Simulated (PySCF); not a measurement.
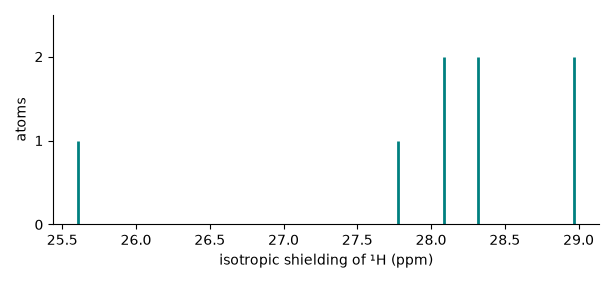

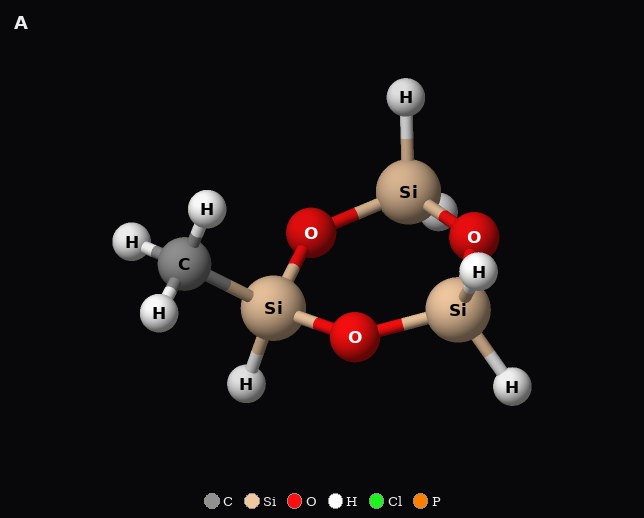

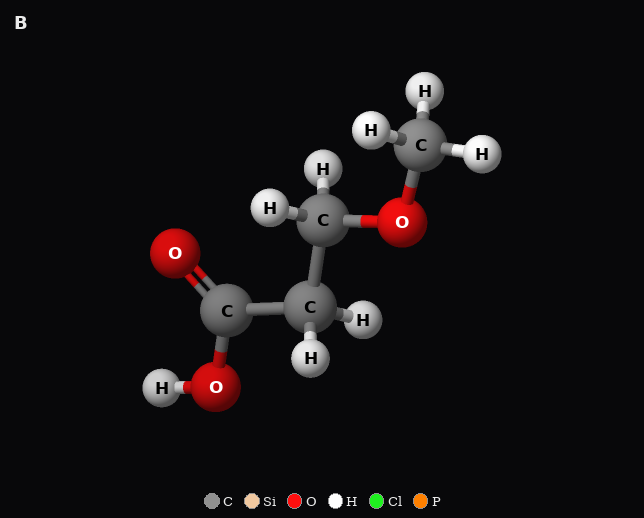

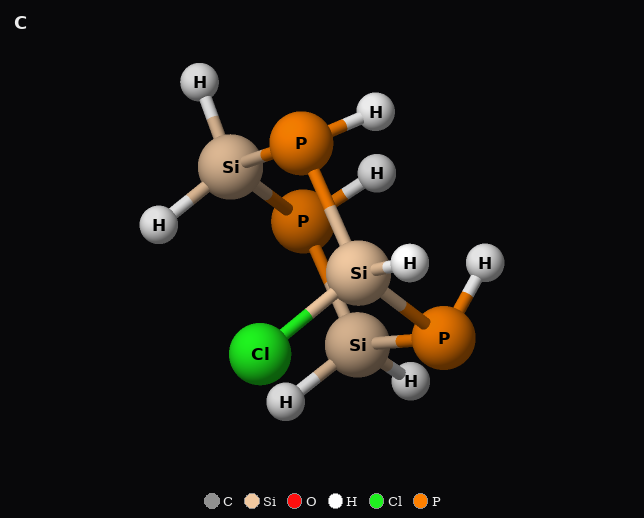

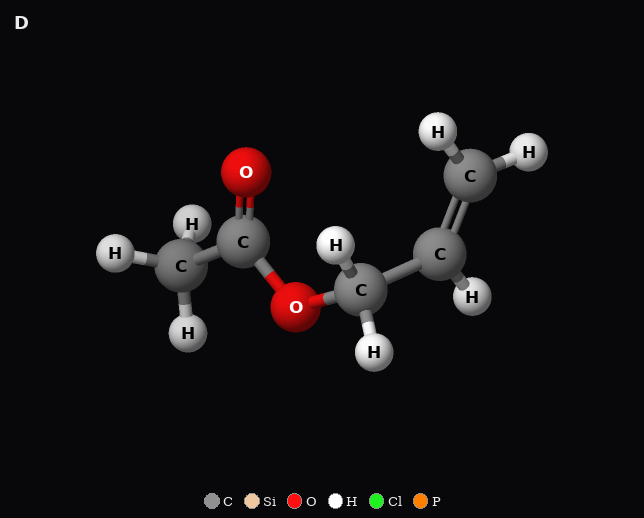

The sticks are computed shieldings of one of the molecules, for one fixed geometry (GFN2-xTB) with near-equal lines merged to their mean. Low shielding means a high chemical shift. Method: GIAO PBE0/pcSseg-1 NMR shielding, non-relativistic, gas phase (PySCF 2.14.0).

**Match the spectrum to a structure.**

B, `COCCC(=O)O`. Its 8 H atoms give lines at 25.61, 27.77, 28.09 (2 atoms), 28.32 (2 atoms), 28.97 (2 atoms) ppm.

The geometry is semi-empirical. Around P, Si such bond lengths and angles can be off by a tenth of an ångström or more and by several degrees, and values that hang on the shape move with them.

Timing: 4 timed runs behind this (PBE0/pcSseg-1 NMR shielding; inputs of 15 atoms) took 16 to 45 s of wall time each, on one thread (processor not recorded).
